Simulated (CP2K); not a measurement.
# PM6 run of SiHBr3 (SMILES Br[SiH](Br)Br)

What is the vertical singlet–triplet gap of SiHBr3 at PM6? 

Program for the calculation: CP2K 2026.2.

3 further runs of the same task are left out: 3 set aside as unsound or not needed.

## Step 1: The molecule

The species is SiHBr3 (5 atoms), meant as a singlet with charge 0. SMILES: `Br[SiH](Br)Br`. Geometry: relaxed at GFN2-xTB.

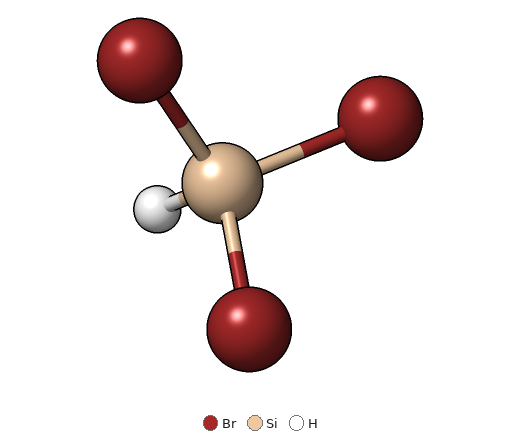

Viewed from a chosen angle; bromine red, silicon light orange, hydrogen white.

## Step 2: Energy and forces at PM6

Contents of molecule.xyz:

```xyz
5

Br     1.159890    -1.205490     1.360970
Si    -0.116320     0.071490     0.091310
Br     1.137290     1.615290    -0.864830
Br    -1.040210    -1.174900    -1.478090
H     -1.140640     0.693610     0.890640
```

Contents of run.inp:

```
&GLOBAL
  PROJECT run
  RUN_TYPE ENERGY_FORCE
  PRINT_LEVEL MEDIUM
&END GLOBAL
&FORCE_EVAL
  METHOD QUICKSTEP
  &DFT
    &QS
      METHOD PM6
      EPS_DEFAULT 1.0E-10
      &SE
        &COULOMB
          CUTOFF [angstrom] 50
          RC_RANGE [angstrom] 0
        &END COULOMB
        &EXCHANGE
          CUTOFF [angstrom] 50
          RC_RANGE [angstrom] 0
        &END EXCHANGE
      &END SE
    &END QS
    &POISSON
      PERIODIC NONE
      POISSON_SOLVER ANALYTIC
    &END POISSON
    # SCF settings
    &SCF
      SCF_GUESS ATOMIC
      EPS_SCF 1.0E-06
      MAX_SCF 80
      ADDED_MOS 8
      &DIAGONALIZATION
        ALGORITHM STANDARD
      &END DIAGONALIZATION
      &MIXING
        METHOD DIRECT_P_MIXING
        ALPHA 0.4
      &END MIXING
    &END SCF
    # extra output
    &PRINT
      &MOMENTS
        PERIODIC F
        REFERENCE COM
        MAX_MOMENT 1
      &END MOMENTS
      &MO ON
        ENERGIES T
        OCCUPATION_NUMBERS T
        NDIGITS 6
        &EACH
          QS_SCF 0
        &END EACH
        ADD_LAST NUMERIC
      &END MO
      &HIRSHFELD OFF
      &END HIRSHFELD
    &END PRINT
  &END DFT
  &SUBSYS
    &CELL
      ABC 10.3 10.8 10.8
      PERIODIC NONE
    &END CELL
    &TOPOLOGY
      COORD_FILE_NAME molecule.xyz
      COORD_FILE_FORMAT XYZ
      &CENTER_COORDINATES
      &END CENTER_COORDINATES
    &END TOPOLOGY
  &END SUBSYS
  &PRINT
    &FORCES ON
    &END FORCES
  &END PRINT
&END FORCE_EVAL
```

Launch:

```sh
$ OMP_NUM_THREADS=1 cp2k.psmp run.inp > run.out
```

The log of the run:

```text
CP2K| version string:                                       CP2K version 2026.2
[...]
 GLOBAL| Method name                                                        CP2K
[...]
 GLOBAL| Run type                                                   ENERGY_FORCE
[...]
                             - Atoms:                                          5
[...]
                             - Spherical basis functions:                     37
[...]
 Number of electrons:                                                         26
[...]
     1 P_Mix/Diag. 0.40E+00    0.0     0.69978664       -26.0162313057 -2.60E+01
[...]
    15 DIIS/Diag.  0.12E-06    0.0     0.00000036       -28.4468981903 -5.10E-12
  *** SCF run converged in    15 steps ***
  Core-core repulsion energy [eV]:                           1029.80204855523584
  Core Hamiltonian energy [eV]:                             -1192.26792212450891
  Two-electron integral energy [eV]:                        -1223.22718523155572
  Electronic energy [eV]:                                   -1803.88151474028655
  Total energy [eV]:                                         -774.07946618505082
  Atomic reference energy [eV]:                               770.99620593265172
  Heat of formation [kcal/mol]:                               -71.10167616201292
[...]
 SE_DIPOLE| Moment [Debye]          0.81988238      -0.50578885      -0.64228729
 SE_DIPOLE| Derivative [a.u.]       0.00000000       0.00000000       0.00000000
 ENERGY| Total FORCE_EVAL ( QS ) energy [hartree]            -28.446898190316091
 FORCES| Atomic forces [hartree/bohr]
 FORCES|   Atom     x               y               z               |f|
 FORCES|      1 -4.61925237E-03  3.77244121E-03 -5.38317217E-04   5.98820429E-03
 FORCES|      2  1.52586163E-02 -9.40324661E-03 -1.19345335E-02   2.15332187E-02
 FORCES|      3 -4.54475989E-03 -1.39076050E-03  3.54345977E-03   5.92833572E-03
 FORCES|      4 -6.17204840E-04  3.63980699E-03  4.60402049E-03   5.90136776E-03
 FORCES|      5 -5.47739917E-03  3.38175891E-03  4.32537049E-03   7.75545130E-03
 FORCES| Sum     1.66533454E-16  5.82867088E-16  5.27355937E-16
 FORCES| Total atomic force                                       8.03474777E-16
[...]
```

It took 0.26 s on 1 thread of Arm Neoverse V1, shared host.

## Step 3: The triplet at the same level

molecule.xyz is that of step 2.

Contents of molecule.inp:

```
&GLOBAL
   PROJECT_NAME molecule
   RUN_TYPE ENERGY_FORCE
   PRINT_LEVEL MEDIUM
&END GLOBAL

&FORCE_EVAL
   METHOD QUICKSTEP
   &DFT
      MULTIPLICITY 3
      SPIN_POLARIZED T
      &QS
         METHOD PM6
         EPS_DEFAULT 1.0E-10
         &SE
            &COULOMB
               CUTOFF [angstrom] 50
               RC_RANGE [angstrom] 0
            &END COULOMB
            &EXCHANGE
               CUTOFF [angstrom] 50
               RC_RANGE [angstrom] 0
            &END EXCHANGE
         &END SE
      &END QS
      &POISSON
         PERIODIC NONE
         POISSON_SOLVER ANALYTIC
      &END POISSON
      &SCF
         SCF_GUESS ATOMIC
         EPS_SCF 1.0E-06
         MAX_SCF 100
         ADDED_MOS 8
         &DIAGONALIZATION
            ALGORITHM STANDARD
         &END DIAGONALIZATION
         &MIXING
            METHOD DIRECT_P_MIXING
            ALPHA 0.4
         &END MIXING
      &END SCF
      &PRINT
         &MOMENTS
            PERIODIC F
            REFERENCE COM
            MAX_MOMENT 1
         &END MOMENTS
         &MO ON
            ENERGIES T
            OCCUPATION_NUMBERS T
            NDIGITS 6
            &EACH
               QS_SCF 0
            &END EACH
            ADD_LAST NUMERIC
         &END MO
         &HIRSHFELD OFF
         &END HIRSHFELD
      &END PRINT
   &END DFT
   &SUBSYS
      &CELL
         ABC 10.3 10.8 10.8
         PERIODIC NONE
      &END CELL
      &TOPOLOGY
         COORD_FILE_NAME molecule.xyz
         COORD_FILE_FORMAT XYZ
         &CENTER_COORDINATES
         &END CENTER_COORDINATES
      &END TOPOLOGY
   &END SUBSYS
   &PRINT
      &FORCES ON
      &END FORCES
   &END PRINT
&END FORCE_EVAL
```

Launch:

```sh
$ OMP_NUM_THREADS=1 cp2k.psmp molecule.inp > molecule.out
```

The log of the run:

```text
CP2K| version string:                                       CP2K version 2026.2
[...]
 GLOBAL| Method name                                                        CP2K
[...]
 GLOBAL| Run type                                                   ENERGY_FORCE
[...]
                             - Atoms:                                          5
[...]
                             - Spherical basis functions:                     37
[...]
 Number of electrons:                                                         14
[...]
     1 P_Mix/Diag. 0.40E+00    0.0     0.44655843       -26.0162313057 -2.60E+01
[...]
    58 DIIS/Diag.  0.30E-06    0.0     0.00000077       -28.2912434411 -1.54E-11
  *** SCF run converged in    58 steps ***
  Core-core repulsion energy [eV]:                           1029.80204855523584
  Core Hamiltonian energy [eV]:                             -1183.96294401353566
  Two-electron integral energy [eV]:                        -1231.36597919414635
  Electronic energy [eV]:                                   -1799.64593361060884
  Total energy [eV]:                                         -769.84388505537288
  Atomic reference energy [eV]:                               770.99620593265172
  Heat of formation [kcal/mol]:                                26.57315281357236
[...]
 SE_DIPOLE| Moment [Debye]          1.86348142      -1.12817676      -1.45041316
 SE_DIPOLE| Derivative [a.u.]       0.00000000       0.00000000       0.00000000
 ENERGY| Total FORCE_EVAL ( QS ) energy [hartree]            -28.291243441119335
 FORCES| Atomic forces [hartree/bohr]
 FORCES|   Atom     x               y               z               |f|
 FORCES|      1 -2.20413324E-03 -1.30560881E-03  1.37283930E-02   1.39653712E-02
 FORCES|      2  5.14164483E-02 -3.10973565E-02 -3.99902367E-02   7.21797463E-02
 FORCES|      3 -2.29734311E-03  1.36415072E-02  1.92960621E-03   1.39675296E-02
 FORCES|      4 -1.39226476E-02 -1.21497325E-03 -1.38489682E-03   1.40440099E-02
 FORCES|      5 -3.29923244E-02  1.99764314E-02  2.57171344E-02   4.63564697E-02
 FORCES| Sum    -2.77555756E-17  4.16333634E-16  1.66533454E-16
 FORCES| Total atomic force                                       4.49263239E-16
[...]
```

Run time: 0.4 s. Hardware: 1 thread of Arm Neoverse V1, shared host.

## Step 4: What came out

At PM6:

```
                                          quantity           value
                             singlet: total energy    -28.44690 Eh
                            singlet: dipole moment          1.16 D
                              singlet: HOMO energy       -10.66 eV
                              singlet: LUMO energy        -1.62 eV
                            singlet: HOMO–LUMO gap         9.04 eV
singlet: heat of formation at this unrelaxed shape  -71.1 kcal/mol
                 singlet: largest force on an atom      1.107 eV/Å
                             triplet: total energy    -28.29124 Eh
                            triplet: dipole moment          2.62 D
       triplet: HOMO energy (highest over α and β)        -6.75 eV
        triplet: LUMO energy (lowest over α and β)        -5.81 eV
triplet: heat of formation at this unrelaxed shape   26.6 kcal/mol
                 triplet: largest force on an atom      3.712 eV/Å
  vertical energy of the triplet above the singlet        4.236 eV
```

In words: At this shape the triplet lies 4.24 eV (98 kcal/mol) above the singlet. The largest force (singlet) is 1.11 eV/Å: the shape isn't a stationary point for this species at this level.
